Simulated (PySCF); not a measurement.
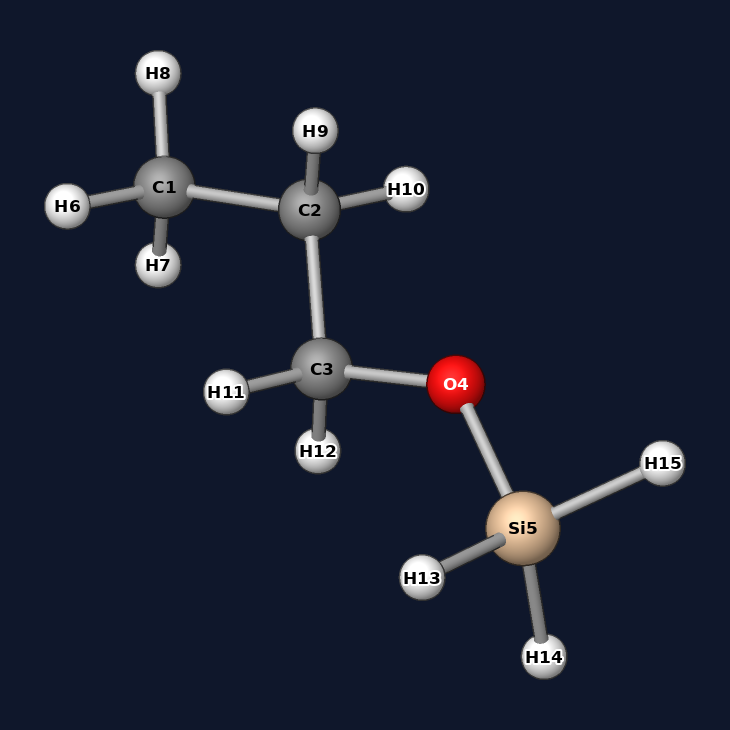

The questions are on isotropic NMR shieldings of the C atoms. Geometry: an end point of a reaction path computed with GFN2-xTB. Method: GIAO PBE0/pcSseg-1 NMR shielding, non-relativistic, gas phase (PySCF 2.14.0).

List the isotropic NMR shieldings of the C atoms.

| atom | σ (ppm) |
| --- | --- |
| C1 | 175.7 |
| C2 | 156.3 |
| C3 | 115.5 |

Run time: the PBE0/pcSseg-1 NMR shielding run behind this (15 atoms in its input) needed 9.4 s on one thread of AMD EPYC 9R14, with a peak memory of 0.7 GiB. The host was shared with other jobs.
